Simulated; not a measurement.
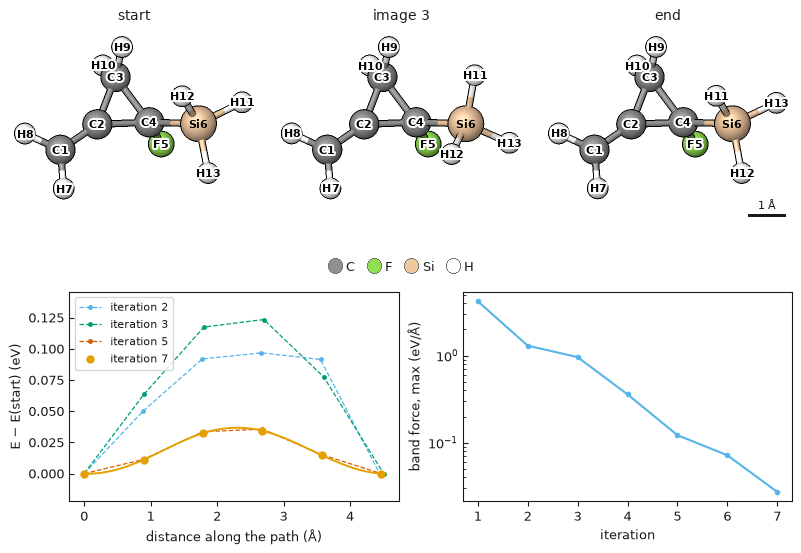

A nudged-elastic-band calculation for C4H7FSi. Images are numbered from 0 (start) to 5 (end). The plot follows the band through its iterations. Style: ball-and-stick. Shown from a free direction.

Computed with RKS PBE0/STO-3G. Run with 4 movable images; no climbing image; force threshold 0.05 eV/Å; iteration limit 60; starting path through a guess of the saddle point.

Q: Did the band converge, and can the barrier be trusted?

A: The run is converged, with reservations. The band converged in 7 iterations. The largest component of the band force went from 4.2 to 0.027 eV/Å. No image climbed, so unless symmetry puts the highest image on the saddle point, the true maximum along this path can be higher. The first iteration put the highest image at 0.970 eV. The two ends have the same energy, and the highest point, image 3, lies 0.034 eV above the start.

Limits of the set-up: STO-3G is a minimal basis, so the numbers are rough.

The PBE0/STO-3G path search behind this (13 atoms in its input) took 97 s of wall time on one thread (processor not recorded). The command was `dft run input.yaml --threads 1 --pin off --max-ram 2048MiB --backend cpu --events-out ev --progress --plain --runs-dir out`. The program was a development build.
